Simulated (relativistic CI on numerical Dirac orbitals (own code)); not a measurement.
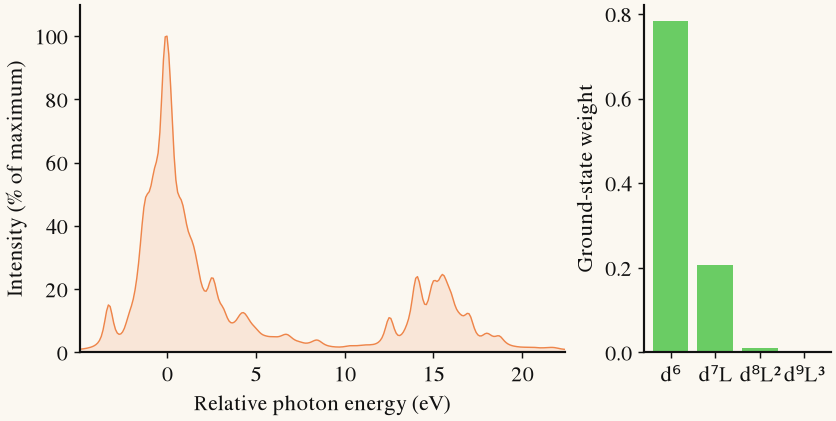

L₂,₃ X-ray absorption of nominal Co³⁺ (d⁶) with Δ = 4.6, U_dd = 7.6, U_pd = 9.8, 10Dq = −1.1 (ligand 0), V(eg) = 1.32, V(t2g) = −2.25 eV, final-state hopping scaled by 1. Charge-transfer multiplet model of a cubic metal–ligand cluster, up to 3 ligand holes (L), atomic integrals computed for Dirac–Coulomb–Breit ions and scaled by 0.9, 300 K, Voigt broadening (Lorentzian 0.4 eV, Gaussian 0.3 eV). Energies are counted from the highest peak in the lower part of the range.

Describe the spectrum and the ground state.

The main maxima lie at −3.3 eV (15), 0.0 eV (100), 2.5 eV (24), 4.3 eV (13), 12.5 eV (11), 14.1 eV (24), 15.5 eV (25) and 16.9 eV (12), heights in % of the largest. The features below about 10 eV belong to the L₃ edge, those above mostly to the L₂ edge. The ground state is 78 % d⁶, 21 % d⁷L and 1 % d⁸L², with 6.23 d electrons and S = 2.00.
